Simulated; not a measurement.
## Electronic structure of BClH₂O in real space

```yaml
atoms:
  - { symbol: B, position_ang: [0.0357, -0.0575, -0.0371] }
  - { symbol: Cl, position_ang: [-0.0307, -0.0989, 1.8040] }
  - { symbol: H, position_ang: [1.0602, 0.2209, -0.5655] }
  - { symbol: O, position_ang: [-1.0680, -0.3402, -0.7913] }
  - { symbol: H, position_ang: [-1.9186, -0.5710, -0.3466] }
```

Level of theory: RKS BLYP-D4/6-31G.

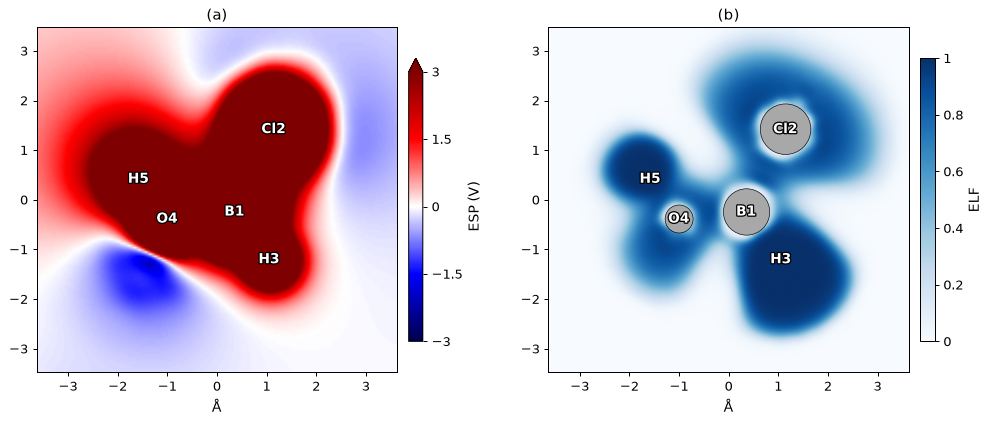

Figure 1. (a) molecular electrostatic potential; (b) electron localisation function on the molecular plane. Grey discs cover the atomic cores in the ELF map.

**Interpret the plot.**

- The plane passes through B, Cl, H and O nuclei.
- B–O (1.37 Å): the ELF peaks at about 0.90 between the atoms: a polar covalent bond.
- B–Cl (1.84 Å): the ELF peaks at about 0.85 between the atoms: a shared but strongly polarised pair.
- O–H (0.99 Å): the ELF climbs to about 1 towards the hydrogen, as it does in any bond to H; an ordinary covalent bond to hydrogen.
- B–H (1.19 Å): the ELF climbs to about 1 towards the hydrogen: an ordinary covalent bond to hydrogen.
- The ELF also peaks beside O4 and Cl2, away from the bonds: lone-pair regions.
- In this plane, outside the dense part of the molecule, the potential is most negative (−1.6 V) near O4.

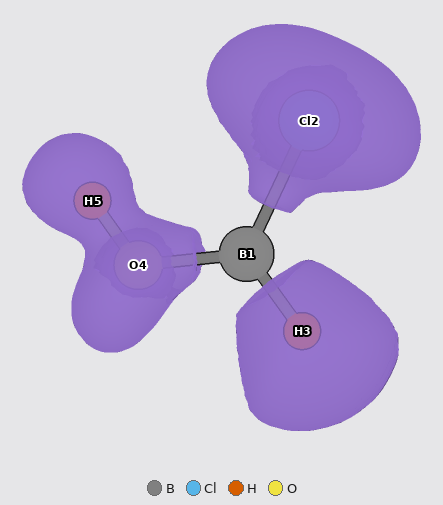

Figure 2. Isosurface of the electron localisation function at 0.75 (purple), seen at a tilt. Core shells and regions of very low density are left out.

**Where are the electrons localised?**

The ELF exceeds this value in one region around a hydrogen nucleus, one region on Cl in which the atom's valence shell and bonds are merged and one joined region spread over several atoms (H, O), in which their bonds and any lone pairs are merged.

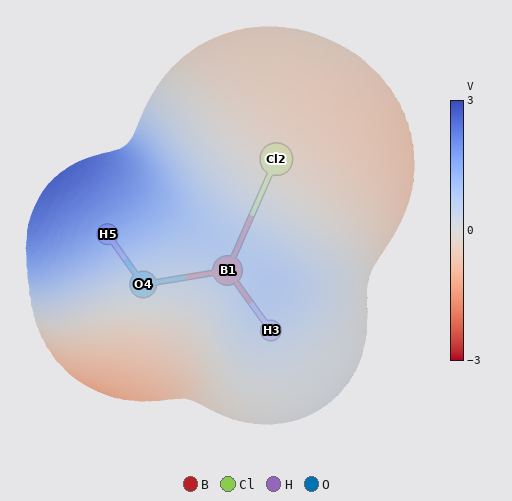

Figure 3. The electrostatic potential painted on the density surface at 0.001 e/bohr³, seen at a tilt; the colour scale runs from red (negative) to blue (positive).

**Describe the electrostatic potential map.**

The most negative region (about −1.1 V) lies over O4, the most positive (about +2.6 V) over H5. O4 is a likely acceptor of a hydrogen bond.

Time and hardware: the BLYP-D4/6-31G relaxation behind this (5 atoms in its input) took 15 s on one thread of Intel Xeon Platinum 8259CL (Skylake/Cascade Lake), with a peak memory of 0.13 GiB. The command was `dft run input.yaml --threads 1 --pin off --max-ram 2048MiB --backend cpu --events-out ev --progress --plain --runs-dir out`. The host was shared, and the program was a development build.
